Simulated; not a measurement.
```xyz
9

Si   -0.1500   -0.0738    0.1282
N     0.1407   -0.1302    1.7984
H    -0.4537   -0.7011    2.3881
H     0.5279    0.6607    2.2991
O     1.2120   -0.0563   -0.7936
H     1.8675   -0.7396   -0.6198
O    -1.0156    1.2366   -0.3380
H    -0.9532    1.4910   -1.2649
F    -0.9801   -1.4259   -0.1837
```

All numbers below come from RKS CAM-B3LYP-D4/def2-SVP.

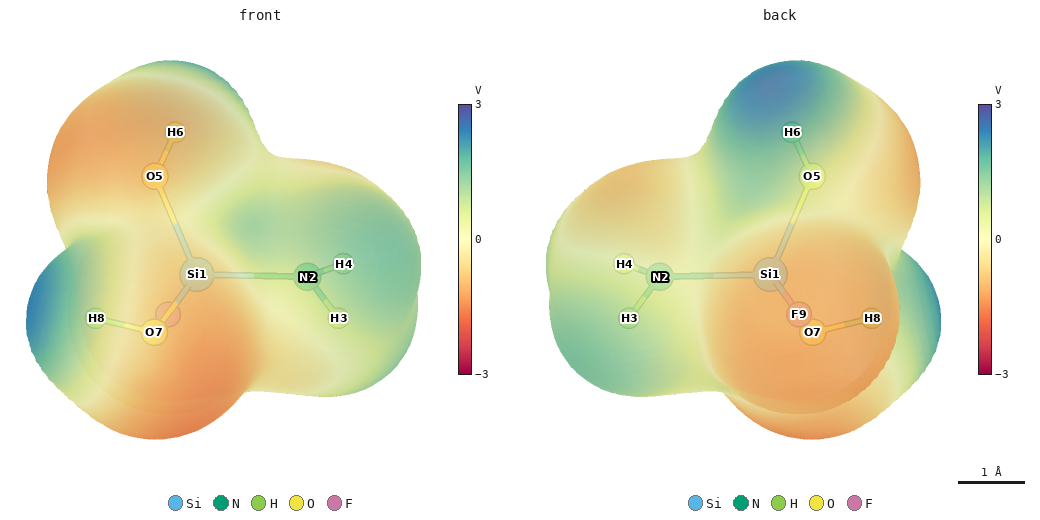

FH4NO2Si. The electrostatic potential painted on the density surface at 0.002 e/bohr³, seen from the front and from behind; the colour scale runs from red (negative) to blue (positive).

### Which sites attract a positive test charge, and which a negative one?

A positive charge is drawn to the negative regions and a negative charge to the positive ones. The most negative region (about −1.5 V, or −35 kcal/mol for a unit charge) lies over O7, the most positive (about +2.5 V, or +58 kcal/mol for a unit charge) over H6 and H8. O7 is a likely acceptor of a hydrogen bond.

Run time: the CAM-B3LYP-D4/def2-SVP relaxation behind this (9 atoms in its input) needed 69 s of wall time on 2 threads of Intel Xeon Platinum 8259CL (Skylake/Cascade Lake), with a peak memory of 0.24 GiB. The host was shared with other jobs. The program was a development build.
